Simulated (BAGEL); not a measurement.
**SiHBrClO (SMILES O[Si](Cl)Br) at UHF/6-31G(d) (density fitting with qzvpp-jkfit, spherical functions)**

What is the vertical ionisation energy of SiHBrClO at UHF/6-31G* (density fitting with qzvpp-jkfit, spherical functions)? 

The calculation is run with BAGEL 1.2.2.

2 further runs of the same task are left out: 1 that didn't finish, 1 set aside as unsound or not needed.

### Step 1. Starting point

The species is SiHBrClO (5 atoms), meant as a doublet with charge 0. SMILES: `O[Si](Cl)Br`. Geometry: relaxed at PBE0-D4/def2-TZVP. This is one conformer, not always the lowest.

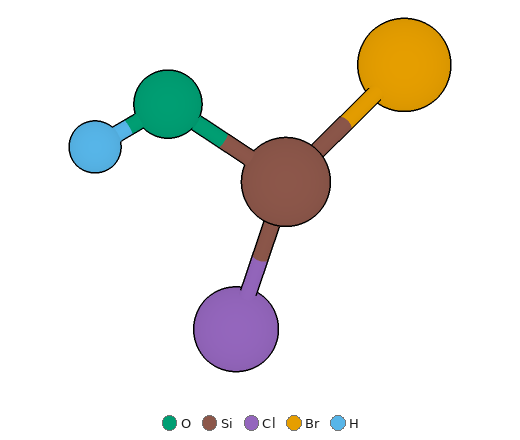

The structure, seen from a chosen angle (oxygen teal, silicon brown, chlorine purple, bromine amber, hydrogen blue).

### Step 2. The energy at UHF/6-31G(d) (density fitting with qzvpp-jkfit, spherical functions)

Contents of hf.json:

```json
{ "bagel" : [

{
  "title" : "molecule",
  "basis" : "6-31gs.json",
  "df_basis" : "qzvpp-jkfit",
  "angstrom" : true,
  "geometry" : [
    { "atom" : "O", "xyz" : [    0.582400,    0.855200,   -0.667700 ] },
    { "atom" : "Si", "xyz" : [   -0.211800,    0.137700,    0.566000 ] },
    { "atom" : "Cl", "xyz" : [   -1.682500,   -1.093300,   -0.190400 ] },
    { "atom" : "Br", "xyz" : [    1.283500,   -1.027400,    1.711800 ] },
    { "atom" : "H", "xyz" : [    0.078300,    1.054200,   -1.461100 ] }
  ]
},
{ "title" : "uhf", "nopen" : 1 },
{ "title" : "print", "file" : "orbitals.molden", "orbitals" : true }

]}
```

The basis set 6-31G* is read from a file made from the Basis Set Exchange's data (not shown).

On the command line:

```sh
$ BAGEL_NUM_THREADS=1 BAGEL hf.json > hf.out
```

What it wrote:

```text
* using 1 threads per process

  ===============================================================
  ===============================================================

  *** Geometry ***

  { "atom" : "O", "xyz" : [      1.100576,      1.616094,     -1.261770 ] },
  { "atom" : "Si", "xyz" : [     -0.400244,      0.260215,      1.069585 ] },
  { "atom" : "Cl", "xyz" : [     -3.179464,     -2.066038,     -0.359804 ] },
  { "atom" : "Br", "xyz" : [      2.425463,     -1.941505,      3.234833 ] },
  { "atom" : "H", "xyz" : [      0.147966,      1.992149,     -2.761079 ] },

  Number of auxiliary basis functions:      617

  Since a DF basis is specified, we compute 2- and 3-index integrals:
    o Being stored without compression. Storage requirement is 0.035 GB

  Number of basis functions:       84
  Number of electrons      :       75

    * METHOD: MOLECULE                             0.46

  *** Open-shell HF ***

  === Nuclear Repulsion ===
   390.4550391533

      * DIIS with orbital gradients will be used.

  === UHF iteration (6-31gs.json) ===
      0      -3395.84627542          0.03366841           0.30
      1      -3395.96875163          0.02291389           0.29
      2      -3396.01328937          0.01509270           0.29
      3      -3396.04311436          0.00093552           0.29
      4      -3396.04388473          0.00044156           0.30
      5      -3396.04405535          0.00012461           0.29
      6      -3396.04408868          0.00004026           0.29
      7      -3396.04409406          0.00001774           0.29
      8      -3396.04409567          0.00000643           0.29
      9      -3396.04409608          0.00000299           0.29
     10      -3396.04409617          0.00000147           0.29
     11      -3396.04409618          0.00000053           0.29
     12      -3396.04409618          0.00000024           0.30
     13      -3396.04409618          0.00000010           0.29
     14      -3396.04409618          0.00000005           0.29
     15      -3396.04409618          0.00000002           0.30
     16      -3396.04409618          0.00000001           0.29
     17      -3396.04409618          0.00000001           0.29
    * SCF iteration converged.

    * S^2 (UHF) is 0.7553

    * Permanent dipole moment:
           (    0.423197,    -0.722281,     0.426927) a.u.

    * METHOD: UHF                                  5.59

    * METHOD: PRINT                                0.02

  ===============================================================
```

Run time: 6.3 s. Hardware: 1 thread of Arm Neoverse V1, shared host; peak memory 0.16 GiB.

### Step 3. The singlet cation at the same level

Contents of hf.json:

```json
{ "bagel" : [

{
  "title" : "molecule",
  "basis" : "6-31gs.json",
  "df_basis" : "qzvpp-jkfit",
  "angstrom" : true,
  "geometry" : [
    { "atom" : "O", "xyz" : [       0.582400,       0.855200,      -0.667700 ] },
    { "atom" : "Si", "xyz" : [      -0.211800,       0.137700,       0.566000 ] },
    { "atom" : "Cl", "xyz" : [      -1.682500,      -1.093300,      -0.190400 ] },
    { "atom" : "Br", "xyz" : [       1.283500,      -1.027400,       1.711800 ] },
    { "atom" : "H", "xyz" : [       0.078300,       1.054200,      -1.461100 ] }
  ]
},

{
  "title" : "hf",
  "charge" : 1
},

{
  "title" : "print",
  "file" : "orbitals.molden",
  "orbitals" : true
}

]}
```

The basis set 6-31G* is read from a file made from the Basis Set Exchange's data (not shown).

On the command line:

```sh
$ BAGEL_NUM_THREADS=1 BAGEL hf.json > hf.out
```

What it wrote:

```text
* using 1 threads per process

  ===============================================================
  ===============================================================

  *** Geometry ***

  { "atom" : "O", "xyz" : [      1.100576,      1.616094,     -1.261770 ] },
  { "atom" : "Si", "xyz" : [     -0.400244,      0.260215,      1.069585 ] },
  { "atom" : "Cl", "xyz" : [     -3.179464,     -2.066038,     -0.359804 ] },
  { "atom" : "Br", "xyz" : [      2.425463,     -1.941505,      3.234833 ] },
  { "atom" : "H", "xyz" : [      0.147966,      1.992149,     -2.761079 ] },

  Number of auxiliary basis functions:      617

  Since a DF basis is specified, we compute 2- and 3-index integrals:
    o Being stored without compression. Storage requirement is 0.035 GB

  Number of basis functions:       84
  Number of electrons      :       75

    * METHOD: MOLECULE                             0.46

  *** RHF ***

  === Nuclear Repulsion ===
   390.4550391533

      * DIIS with orbital gradients will be used.

  === RHF iteration (6-31gs.json) ===
      0      -3395.49048675          0.01878422           0.15
      1      -3395.61592205          0.01388731           0.14
      2      -3395.71667602          0.00119191           0.14
      3      -3395.71793832          0.00049990           0.14
      4      -3395.71817187          0.00011436           0.14
      5      -3395.71819295          0.00003593           0.14
      6      -3395.71819526          0.00001590           0.14
      7      -3395.71819586          0.00000525           0.14
      8      -3395.71819594          0.00000201           0.14
      9      -3395.71819595          0.00000104           0.14
     10      -3395.71819596          0.00000046           0.14
     11      -3395.71819596          0.00000018           0.14
     12      -3395.71819596          0.00000008           0.15
     13      -3395.71819596          0.00000004           0.14
     14      -3395.71819596          0.00000002           0.14
     15      -3395.71819596          0.00000001           0.14
    * SCF iteration converged.

    * Permanent dipole moment:
           (    1.133193,    -1.482544,     0.432666) a.u.

    * METHOD: HF                                   2.60

    * METHOD: PRINT                                0.02

  ===============================================================
```

Wall time 3.3 s (1 thread of Arm Neoverse V1, shared host); peak memory 0.16 GiB.

### Step 4. What came out

Level: UHF/6-31G* (density fitting with qzvpp-jkfit, spherical functions).

| quantity | value |
| --- | --- |
| doublet SiHBrClO: total energy | -3396.04410 Eh |
| doublet SiHBrClO: dipole moment | 2.39 D |
| doublet SiHBrClO: ⟨S²⟩ | 0.755 |
| singlet cation: total energy | -3395.71820 Eh |
| singlet cation: HOMO energy | -17.57 eV |
| singlet cation: LUMO energy | -7.80 eV |
| singlet cation: HOMO–LUMO gap | 9.77 eV |
| vertical ionisation energy (to the singlet cation) | 8.868 eV |

What this shows: The vertical ionisation energy comes to 8.87 eV (205 kcal/mol). Only the singlet of the ionised species was computed; a triplet could lie lower.
